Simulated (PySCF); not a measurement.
# C3H9O+ (SMILES C[O+](C)C) at HF/3-21G

What is the vertical ionisation energy of C3H9O+ at HF/3-21G? 

The calculation is run with PySCF 2.14.0.

**1. The structure to begin with**

The species is C3H9O+ (13 atoms), meant as a singlet with charge +1. SMILES: `C[O+](C)C`. The coordinates come from a PBE0-D4/def2-TZVP relaxation.

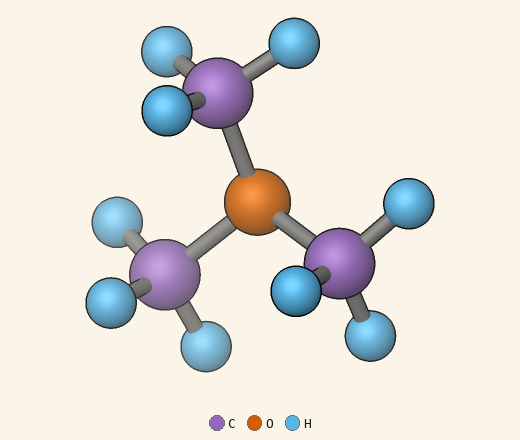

Viewed from a chosen angle; carbon purple, oxygen orange, hydrogen blue.

**2. The energy at HF/3-21G**

calc.py

```python
from pyscf import gto, scf

system = gto.Mole()
system.atom = '''
C     -0.494700     1.015500    -0.855300
O     -0.350700    -0.022200     0.167600
C      0.557300     0.342200     1.256900
C     -0.115600    -1.361100    -0.376300
H     -1.282300     0.680500    -1.524900
H     -0.790400     1.922200    -0.334600
H      0.455900     1.137400    -1.375400
H      0.198700     1.288300     1.653100
H      1.570900     0.424900     0.863200
H      0.475500    -0.444300     2.002100
H     -0.924500    -1.555900    -1.075100
H     -0.158600    -2.047200     0.465200
H      0.858200    -1.380400    -0.866700
'''
system.charge = 1
system.basis = '3-21g'
system.verbose = 3
system.max_memory = 1860
system.build()

calc0 = scf.RHF(system)
calc0.conv_tol = 1e-10
calc0.kernel()
if not calc0.converged:
    calc0 = calc0.newton().run(calc0.mo_coeff, calc0.mo_occ)

etot = calc0.e_tot
print(f'total energy: {etot:.8f} hartree')
```

Command:

```
$ OMP_NUM_THREADS=1 python calc.py
```

Output:

```text
converged SCF energy = -192.372886279567
total energy: -192.37288628 hartree
```

Wall time 1 s (1 thread of Intel Xeon Platinum 8259CL at 2.50GHz (Skylake/Cascade Lake), shared host); peak memory 0.11 GiB.

**3. Doublet [C3H9O]2+, same level**

input.py

```python
from pyscf import gto, scf

system = gto.Mole()
system.atom = '''
C   -0.494700   1.015500  -0.855300
O   -0.350700  -0.022200   0.167600
C    0.557300   0.342200   1.256900
C   -0.115600  -1.361100  -0.376300
H   -1.282300   0.680500  -1.524900
H   -0.790400   1.922200  -0.334600
H    0.455900   1.137400  -1.375400
H    0.198700   1.288300   1.653100
H    1.570900   0.424900   0.863200
H    0.475500  -0.444300   2.002100
H   -0.924500  -1.555900  -1.075100
H   -0.158600  -2.047200   0.465200
H    0.858200  -1.380400  -0.866700
'''
system.verbose = 3
system.max_memory = 1860
system.spin = 1
system.basis = '3-21g'
system.charge = 2
system.build()

mf = scf.UHF(system)
mf.conv_tol = 1e-10
mf.kernel()
if not mf.converged:
    mf = mf.newton().run(mf.mo_coeff, mf.mo_occ)

e_final = mf.e_tot
print(f'total energy: {e_final:.8f} hartree')
```

Command:

```
$ OMP_NUM_THREADS=1 python input.py
```

Output:

```text
converged SCF energy = -191.742780767987  <S^2> = 0.76395052  2S+1 = 2.0139022
total energy: -191.74278077 hartree
```

Run time: 1.2 s. Hardware: 1 thread of Intel Xeon Platinum 8259CL at 2.50GHz (Skylake/Cascade Lake), shared host; peak memory 0.11 GiB.

**4. What came out**

At HF/3-21G:

```
                                             quantity          value
                         singlet C3H9O+: total energy  -192.37289 Eh
                          singlet C3H9O+: HOMO energy      -19.17 eV
                          singlet C3H9O+: LUMO energy        0.36 eV
                        singlet C3H9O+: HOMO–LUMO gap       19.53 eV
                      doublet [C3H9O]2+: total energy  -191.74278 Eh
doublet [C3H9O]2+: HOMO energy (highest over α and β)      -27.22 eV
 doublet [C3H9O]2+: LUMO energy (lowest over α and β)      -14.68 eV
                              doublet [C3H9O]2+: ⟨S²⟩          0.764
 vertical ionisation energy (to the doublet dication)      17.146 eV
```

In words: Removing an electron at fixed nuclei costs 17.15 eV (395 kcal/mol). The negative HOMO energy of the first species, 19.17 eV, lies 2.02 eV above that difference.
